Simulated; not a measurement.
Run report: HfNH$_{5}$O$_{2}$F$_{2}$, nudged elastic band

HfNH$_{5}$O$_{2}$F$_{2}$, computed with RKS PBE0-D4/def2-SVP.

One setting was made poor on purpose. It belongs to a series of runs on one base structure; here: band between the two ends. Figures and captions count atoms from 1; the log counts them from 0 in places.

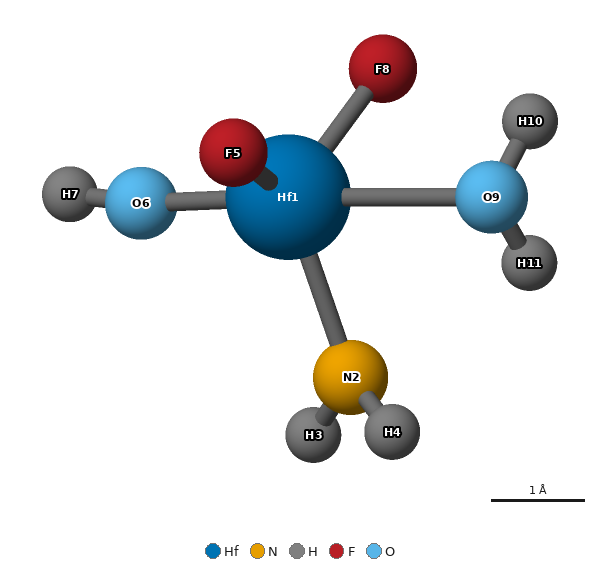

**Figure 1.** The input geometry (ball-and-stick view, seen at a tilt; atoms are numbered from 1 in the order of the input). Sticks mark near contacts. Bond lengths as drawn: F–Hf 1.93 to 1.96 Å, Hf–N 2.06 Å, Hf–O 1.92 to 2.39 Å, H–N 1.02 Å and H–O 0.95 to 0.97 Å.

## Input file
```yaml
crystal:
  periodic: [false, false, false]
  atoms:
    - { symbol: Hf, position_ang: [0.045328, -0.097793, 0.187871] }
    - { symbol: "N", position_ang: [-0.090062, 0.119774, 2.23668] }
    - { symbol: H, position_ang: [-0.827169, 0.677405, 2.663691] }
    - { symbol: H, position_ang: [0.665566, 0.042546, 2.915245] }
    - { symbol: F, position_ang: [1.732113, 0.398708, -0.602191] }
    - { symbol: O, position_ang: [-1.215969, 1.239119, -0.36736] }
    - { symbol: H, position_ang: [-1.858745, 1.830054, -0.751808] }
    - { symbol: F, position_ang: [-0.782372, -1.701106, -0.564687] }
    - { symbol: O, position_ang: [1.260581, -1.960446, 1.069018] }
    - { symbol: H, position_ang: [0.984289, -2.715326, 0.530974] }
    - { symbol: H, position_ang: [0.79684, -2.068535, 1.912467] }
basis:
  gaussian: { orbitals: def2-SVP }
hamiltonian:
  xc: pbe0
  dispersion: d4
neb:
  order_check: false
  images: 7
  f_tol: 0.05
  max_iterations: 60
  initial_path: linear
  final_atoms:
    - { symbol: Hf, position_ang: [0.2681498, -0.4162391, -0.0342434] }
    - { symbol: "N", position_ang: [0.36424198, 0.04846069, 2.34573648] }
    - { symbol: H, position_ang: [-0.48648475, 0.51628741, 2.6580348] }
    - { symbol: H, position_ang: [1.15623373, 0.63726088, 2.60272255] }
    - { symbol: F, position_ang: [1.94400067, 0.56564673, 0.05523377] }
    - { symbol: O, position_ang: [-1.39853772, 0.60190315, 0.1092157] }
    - { symbol: H, position_ang: [-2.17128556, 0.84636142, -0.40178409] }
    - { symbol: F, position_ang: [0.24331828, -0.82117543, -1.92182296] }
    - { symbol: O, position_ang: [0.23142694, -2.25386507, 0.66091107] }
    - { symbol: H, position_ang: [0.11431157, -3.1320286, 0.29477436] }
    - { symbol: H, position_ang: [0.44502507, -0.82821207, 2.86112173] }
```

Launched with:
```bash
dft run input.yaml --threads 4 --pin off --max-ram 5120MiB --backend cpu --events-out ev --progress --plain --runs-dir out
```

## Output
```
Engine: dft, aarch64-unknown-linux-gnu
Functional definition: PBE0
  parameter a = 0.25
  parameter kappa = 0.804
  parameter beta = 0.06672455060314922
  exchange = (1 - a)*pbe_x(kappa = kappa, mu = beta*pi^2/3) + a*exact_x
  correlation = pbe_c(beta = beta)
1325 factors; integrals over basis functions are off by at most 4.1e-4 eV
mean field evaluation 1: about -12378.3976 eV, gradient 9.3e1 eV
mean field evaluation 2: about -12341.0381 eV, gradient 1.7e2 eV
mean field evaluation 4: about -12393.7116 eV, gradient 8.4e0 eV
mean field evaluation 8: about -12393.8895 eV, gradient 7.1e-1 eV
mean field evaluation 16: about -12393.8904 eV, gradient 1.8e-4 eV
mean field -12393.89037559 eV, -455.4670704223 hartree, gradient 2.5e-5 eV, S^2 0.000000; 0 other end points of the search recorded, 0 dependent functions left out
the calculation of the forces begins
reference -12393.89043710 eV, -455.4670726827 hartree; 29, 29 occupied and 98, 98 virtual orbitals, 1325 factors
1325 factors; integrals over basis functions are off by at most 1.2e-3 eV
mean field evaluation 32: about -12394.8835 eV, gradient 3.5e-3 eV
mean field -12394.88348197 eV, -455.5035664086 hartree, gradient 7.1e-5 eV, S^2 0.000000; 0 other end points of the search recorded, 0 dependent functions left out
[... from here on the field's lines of each further geometry are left out, up to the last ...]
NEB iter   1: max|band force component| = 6.660e0 eV/Å  barrier→ = 3.1719 eV  barrier← = 4.1654 eV  Δτ_max = 0.2000 Å  (252 SCF iters)
NEB iter   2: max|band force component| = 3.000e0 eV/Å  barrier→ = 0.6841 eV  barrier← = 1.6775 eV  Δτ_max = 0.2000 Å  (238 SCF iters)
NEB iter   3: max|band force component| = 1.081e1 eV/Å  barrier→ = 0.3066 eV  barrier← = 1.3000 eV  Δτ_max = 0.1010 Å  (233 SCF iters)
NEB iter   4: max|band force component| = 2.855e0 eV/Å  barrier→ = 0.1804 eV  barrier← = 1.1739 eV  Δτ_max = 0.1396 Å  (209 SCF iters)
NEB iter   5: max|band force component| = 1.198e0 eV/Å  barrier→ = 0.1471 eV  barrier← = 1.1405 eV  Δτ_max = 0.1908 Å  (214 SCF iters)
NEB iter   6: max|band force component| = 6.692e-1 eV/Å  barrier→ = 0.0962 eV  barrier← = 1.0896 eV  Δτ_max = 0.0913 Å  (214 SCF iters)
NEB iter   7: max|band force component| = 3.978e-1 eV/Å  barrier→ = 0.0849 eV  barrier← = 1.0784 eV  CI = image 2  Δτ_max = 0.2000 Å  (212 SCF iters)
NEB iter   8: max|band force component| = 6.436e-1 eV/Å  barrier→ = 0.1634 eV  barrier← = 1.1569 eV  CI = image 2  Δτ_max = 0.1000 Å  (220 SCF iters)
NEB iter   9: max|band force component| = 8.263e-1 eV/Å  barrier→ = 0.1584 eV  barrier← = 1.1518 eV  CI = image 2  Δτ_max = 0.0500 Å  (212 SCF iters)
NEB iter  10: max|band force component| = 1.495e-1 eV/Å  barrier→ = 0.1544 eV  barrier← = 1.1478 eV  CI = image 2  Δτ_max = 0.1002 Å  (216 SCF iters)
NEB iter  11: max|band force component| = 1.778e-1 eV/Å  barrier→ = 0.1529 eV  barrier← = 1.1463 eV  CI = image 2  Δτ_max = 0.0501 Å  (214 SCF iters)
NEB iter  12: max|band force component| = 9.007e-2 eV/Å  barrier→ = 0.1507 eV  barrier← = 1.1441 eV  CI = image 2  Δτ_max = 0.0500 Å  (210 SCF iters)
NEB iter  13: max|band force component| = 9.956e-2 eV/Å  barrier→ = 0.1497 eV  barrier← = 1.1431 eV  CI = image 2  Δτ_max = 0.0253 Å  (214 SCF iters)
NEB iter  14: max|band force component| = 5.541e-2 eV/Å  barrier→ = 0.1486 eV  barrier← = 1.1420 eV  CI = image 2  Δτ_max = 0.0250 Å  (217 SCF iters)
NEB iter  15: max|band force component| = 5.131e-2 eV/Å  barrier→ = 0.1475 eV  barrier← = 1.1409 eV  CI = image 2  Δτ_max = 0.0250 Å  (217 SCF iters)
NEB iter  16: max|band force component| = 4.147e-2 eV/Å  barrier→ = 0.1465 eV  barrier← = 1.1400 eV  CI = image 2  Δτ_max = 0.0250 Å  (217 SCF iters)
NEB iter  17: max|band force component| = 5.302e-2 eV/Å  barrier→ = 0.1456 eV  barrier← = 1.1391 eV  CI = image 2  Δτ_max = 0.0501 Å  (31 SCF iters)
NEB iter  18: max|band force component| = 3.666e-2 eV/Å  barrier→ = 0.1447 eV  barrier← = 1.1381 eV  CI = image 2  Δτ_max = 0.0272 Å  (212 SCF iters)
NEB iter  19: max|band force component| = 4.472e-2 eV/Å  barrier→ = 0.1440 eV  barrier← = 1.1375 eV  CI = image 2  Δτ_max = 0.0268 Å  (31 SCF iters)
NEB iter  20: max|band force component| = 7.495e-2 eV/Å  barrier→ = 0.1435 eV  barrier← = 1.1369 eV  CI = image 2  Δτ_max = 0.0501 Å  (31 SCF iters)
NEB iter  21: max|band force component| = 9.140e-2 eV/Å  barrier→ = 0.1431 eV  barrier← = 1.1366 eV  CI = image 2  Δτ_max = 0.0250 Å  (214 SCF iters)
NEB iter  22: max|band force component| = 6.969e-2 eV/Å  barrier→ = 0.1428 eV  barrier← = 1.1363 eV  CI = image 2  Δτ_max = 0.0250 Å  (217 SCF iters)
NEB iter  23: max|band force component| = 5.495e-2 eV/Å  barrier→ = 0.1426 eV  barrier← = 1.1361 eV  CI = image 2  Δτ_max = 0.0161 Å  (216 SCF iters)
the calculation of the forces begins
reference -12394.87531863 eV, -455.5032664114 hartree; 29, 29 occupied and 98, 98 virtual orbitals, 1325 factors
1325 factors; integrals over basis functions are off by at most 1.0e-3 eV
mean field evaluation 1312: about -12393.7478 eV, gradient 2.3e-4 eV
mean field -12393.74778983 eV, -455.4618304921 hartree, gradient 7.5e-6 eV, S^2 0.000000; 1 other end points of the search recorded, 0 dependent functions left out
the calculation of the forces begins
reference -12393.74785189 eV, -455.4618327728 hartree; 29, 29 occupied and 98, 98 virtual orbitals, 1325 factors
NEB iter  24: max|band force component| = 3.700e-2 eV/Å  barrier→ = 0.1425 eV  barrier← = 1.1360 eV  CI = image 2  Δτ_max = 0.0000 Å  (416 SCF iters)
```

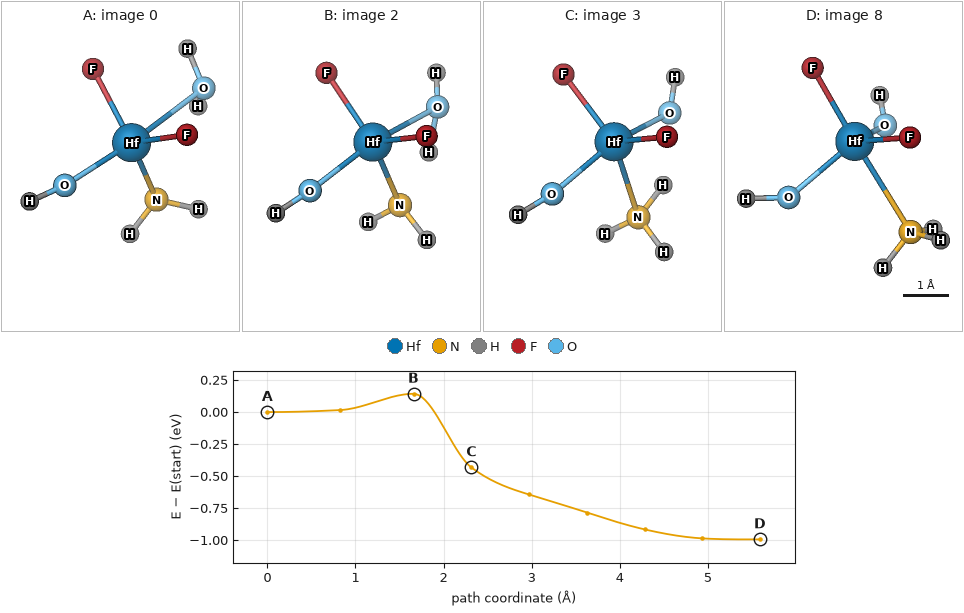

**Figure 2.** Images of the last band (counted from 0; ball-and-stick, seen at a tilt) above the energy along the path; the line is a cubic interpolation that uses the forces. The highest image is number 2, 0.143 eV above the start and 1.136 eV above the end (the climbing image); the end lies 0.993 eV below the start. The path is 5.59 Å long. The band converged in 24 iterations.

```
Total energy: -12393.91540023 eV, -455.4679900609 hartree
Atom 0 at     0.103364    -0.261564     0.005010 Å, force     0.003935     0.002423     0.001409 eV/Å
Atom 1 at     0.099933    -0.098485     2.206334 Å, force     0.004297    -0.000025    -0.000132 eV/Å
Atom 2 at    -0.797222    -0.045191     2.688160 Å, force    -0.000391    -0.000490    -0.000190 eV/Å
Atom 3 at     0.706175     0.590001     2.653269 Å, force    -0.000694     0.000420    -0.000009 eV/Å
Atom 4 at     1.729642     0.301400    -0.842638 Å, force    -0.000798     0.000461     0.000441 eV/Å
Atom 5 at    -1.072052     1.228751    -0.301465 Å, force    -0.010021    -0.008638     0.004357 eV/Å
Atom 6 at    -1.756393     1.885149    -0.407850 Å, force     0.006404     0.005496    -0.004128 eV/Å
Atom 7 at    -0.933716    -1.625630    -0.879566 Å, force    -0.001186    -0.000253    -0.002376 eV/Å
Atom 8 at     1.058413    -1.956159     1.085943 Å, force    -0.003171    -0.000898     0.004382 eV/Å
Atom 9 at     0.896518    -2.903801     1.065158 Å, force     0.001165     0.000713    -0.002299 eV/Å
Atom 10 at     0.675738    -1.350071     1.957544 Å, force     0.000459     0.000790    -0.001455 eV/Å
Dipole moment:    -0.359372     0.085800     0.747362 e Å
this run last wrote the band of iteration 24 to [file]; this run last wrote the band within `neb.f_tol` of iteration 19 to [file]
```

## The last band as extended XYZ (Å, eV, eV/Å)
```
11
Properties=species:S:1:pos:R:3:forces:R:3 image=0 energy=-12394.05786
Hf    0.0453   -0.0978    0.1879   -0.0082   0.0108  -0.0048
N    -0.0901    0.1198    2.2367    0.0015   0.0040   0.0174
H    -0.8272    0.6774    2.6637    0.0175  -0.0109  -0.0047
H     0.6656    0.0425    2.9152   -0.0225   0.0042  -0.0165
F     1.7321    0.3987   -0.6022    0.0004  -0.0041  -0.0031
O    -1.2160    1.2391   -0.3674    0.0040  -0.0019   0.0073
H    -1.8587    1.8301   -0.7518   -0.0008  -0.0004  -0.0025
F    -0.7824   -1.7011   -0.5647    0.0069   0.0027   0.0049
O     1.2606   -1.9604    1.0690    0.0160   0.0208  -0.0002
H     0.9843   -2.7153    0.5310   -0.0063  -0.0234  -0.0208
H     0.7968   -2.0685    1.9125   -0.0086  -0.0019   0.0231
11
Properties=species:S:1:pos:R:3:forces:R:3 image=1 energy=-12394.04200
Hf    0.0453   -0.1483    0.1307    0.0027   0.0082  -0.0075
N    -0.0113   -0.0031    2.2189   -0.0204  -0.0037   0.0050
H    -0.8876    0.1940    2.6998    0.0012   0.0161   0.0019
H     0.7278    0.4371    2.7660    0.0105  -0.0042   0.0072
F     1.7175    0.3625   -0.6724   -0.0079   0.0005   0.0122
O    -1.1478    1.2632   -0.3871    0.0000   0.0004  -0.0074
H    -1.7699    1.9306   -0.6644   -0.0048   0.0019  -0.0139
F    -0.9452   -1.6688   -0.5595    0.0022  -0.0002   0.0210
O     1.2453   -1.9937    1.0296    0.0472   0.0157  -0.0366
H     0.8962   -2.8566    0.7752   -0.0197  -0.0062  -0.0016
H     0.8402   -1.7525    1.8931   -0.0111  -0.0284   0.0198
11
Properties=species:S:1:pos:R:3:forces:R:3 image=2 energy=-12393.91534
Hf    0.1034   -0.2616    0.0050    0.0039   0.0024   0.0014
N     0.0999   -0.0985    2.2063    0.0043   0.0000  -0.0001
H    -0.7972   -0.0452    2.6882   -0.0004  -0.0005  -0.0002
H     0.7062    0.5900    2.6533   -0.0007   0.0004   0.0000
F     1.7296    0.3014   -0.8426   -0.0008   0.0005   0.0004
O    -1.0721    1.2288   -0.3015   -0.0100  -0.0086   0.0044
H    -1.7564    1.8851   -0.4078    0.0064   0.0055  -0.0041
F    -0.9337   -1.6256   -0.8796   -0.0012  -0.0003  -0.0024
O     1.0584   -1.9562    1.0859   -0.0032  -0.0009   0.0044
H     0.8965   -2.9038    1.0652    0.0012   0.0007  -0.0023
H     0.6757   -1.3501    1.9575    0.0005   0.0008  -0.0015
11
Properties=species:S:1:pos:R:3:forces:R:3 image=3 energy=-12394.48925
Hf    0.1281   -0.4143   -0.0538    0.0402  -0.1340  -0.0424
N     0.1610   -0.0494    2.2496    0.0269   0.0440   0.0410
H    -0.7374   -0.0020    2.7271    0.0124   0.0068   0.0234
H     0.7718    0.6600    2.6495    0.0119   0.0500   0.0266
F     1.7029    0.2224   -0.9510    0.0049  -0.0320  -0.0581
O    -1.0461    1.1388   -0.2041    0.0207  -0.1022   0.0832
H    -1.7180    1.8050   -0.3371    0.0488  -0.0692   0.0627
F    -0.9967   -1.6332   -1.0279   -0.0113   0.0114  -0.1896
O     0.9283   -2.0027    0.9747   -0.1154  -0.0371  -0.0973
H     0.9333   -2.9564    0.8871    0.0527  -0.0380  -0.1864
H     0.5832   -1.0038    2.3157   -0.0917   0.3002   0.3368
11
Properties=species:S:1:pos:R:3:forces:R:3 image=4 energy=-12394.70089
Hf    0.1160   -0.4904   -0.0663   -0.0058  -0.0194   0.0056
N     0.2819    0.0312    2.2574    0.0304   0.0222  -0.0019
H    -0.6301    0.1504    2.6977    0.0164   0.0414  -0.0152
H     0.8731    0.7969    2.5768    0.0136   0.0476  -0.0124
F     1.7096    0.1424   -0.9363    0.0172  -0.0094   0.0214
O    -1.1018    1.0393   -0.0368   -0.0235  -0.0501   0.0320
H    -1.7741    1.6905   -0.2233   -0.0209  -0.0447   0.0404
F    -0.9130   -1.5842   -1.2742    0.0553   0.0178  -0.1014
O     0.7024   -2.1160    0.9792   -0.0658  -0.0320   0.0044
H     0.7700   -3.0307    0.6972   -0.0414  -0.0154  -0.0607
H     0.6763   -0.8649    2.5585    0.0246   0.0419   0.0878
11
Properties=species:S:1:pos:R:3:forces:R:3 image=5 energy=-12394.84169
Hf    0.1013   -0.5239   -0.0610    0.0013  -0.0034   0.0024
N     0.4383    0.0898    2.2398    0.0382   0.0125   0.0041
H    -0.4809    0.2727    2.6438    0.0329   0.0282  -0.0237
H     1.0341    0.8760    2.4952    0.0341   0.0241  -0.0173
F     1.7343    0.1353   -0.8401    0.0206   0.0207   0.0478
O    -1.2043    0.9305    0.1634   -0.0420  -0.0466   0.0662
H    -1.8414    1.5105   -0.2524   -0.0342  -0.0729  -0.0162
F    -0.8059   -1.4850   -1.4665    0.0641   0.0338  -0.0830
O     0.4613   -2.1874    0.9929   -0.0715  -0.0117   0.0015
H     0.4700   -3.0871    0.6565   -0.0779  -0.0192  -0.0202
H     0.8037   -0.7671    2.6582    0.0346   0.0344   0.0385
11
Properties=species:S:1:pos:R:3:forces:R:3 image=6 energy=-12394.97304
Hf    0.0768   -0.5542   -0.0518   -0.0027   0.0021   0.0015
N     0.5810    0.1463    2.2033    0.0198   0.0072  -0.0024
H    -0.3161    0.3930    2.6234    0.0273   0.0199  -0.0081
H     1.2109    0.9309    2.3653    0.0295   0.0103  -0.0194
F     1.7645    0.1358   -0.6886    0.0142   0.0182   0.0493
O    -1.3020    0.8181    0.2612   -0.0265  -0.0332   0.0238
H    -1.9435    1.3096   -0.2540   -0.0324  -0.0556  -0.0010
F    -0.6754   -1.3750   -1.6294    0.0500   0.0294  -0.0545
O     0.2209   -2.2287    1.0018   -0.0464  -0.0063   0.0078
H     0.1541   -3.1388    0.7036   -0.0620  -0.0128  -0.0082
H     0.9392   -0.6726    2.6951    0.0291   0.0208   0.0113
11
Properties=species:S:1:pos:R:3:forces:R:3 image=7 energy=-12395.04342
Hf    0.0595   -0.5802   -0.0397   -0.0208  -0.0112  -0.0013
N     0.6968    0.1941    2.1616    0.0238   0.0146  -0.0077
H    -0.1423    0.5109    2.6478    0.0055   0.0041  -0.0029
H     1.3644    0.9648    2.1740    0.0083  -0.0004   0.0012
F     1.8008    0.1165   -0.5307    0.0170   0.0142   0.0254
O    -1.3698    0.7279    0.2833   -0.0080  -0.0054  -0.0037
H    -2.1091    1.1108   -0.1908   -0.0150  -0.0187   0.0038
F    -0.5275   -1.2623   -1.7489    0.0163   0.0102  -0.0090
O     0.0283   -2.2628    0.9784   -0.0135  -0.0132   0.0004
H    -0.1840   -3.1792    0.7946   -0.0228  -0.0023  -0.0031
H     1.0932   -0.5761    2.7003    0.0091   0.0080  -0.0031
11
Properties=species:S:1:pos:R:3:forces:R:3 image=8 energy=-12395.05129
Hf    0.0301   -0.5816   -0.0357    0.0110   0.0000   0.0215
N     0.7886    0.2282    2.1226   -0.0041  -0.0043  -0.0091
H     0.1019    0.8599    2.5342   -0.0013   0.0004  -0.0015
H     1.6772    0.7257    2.0690    0.0025   0.0019   0.0017
F     1.7648    0.1426   -0.5325   -0.0060  -0.0019   0.0040
O    -1.4264    0.6824    0.3051   -0.0285   0.0105  -0.0099
H    -2.2754    0.9563   -0.0445    0.0306  -0.0087   0.0110
F    -0.5260   -1.2669   -1.7529   -0.0054  -0.0027  -0.0115
O    -0.0168   -2.2626    0.9807   -0.0013   0.0025  -0.0069
H    -0.3160   -3.1599    0.8245    0.0030   0.0016   0.0034
H     0.9083   -0.5598    2.7593   -0.0006   0.0006  -0.0027
```

## Key numbers

```csv
quantity,value
outcome,converged
"highest image above the start",0.142 eV
"highest image above the end",1.136 eV
hardware,"4 threads of Arm Neoverse V1, 24 GiB of memory available, shared host"
wall time,6.8 min (CPU time 26 min)
peak memory,0.33 GiB
```

## Notes

A deliberately poor setting: straight start. Whether the highest image is a saddle point, and of what order, was not checked.
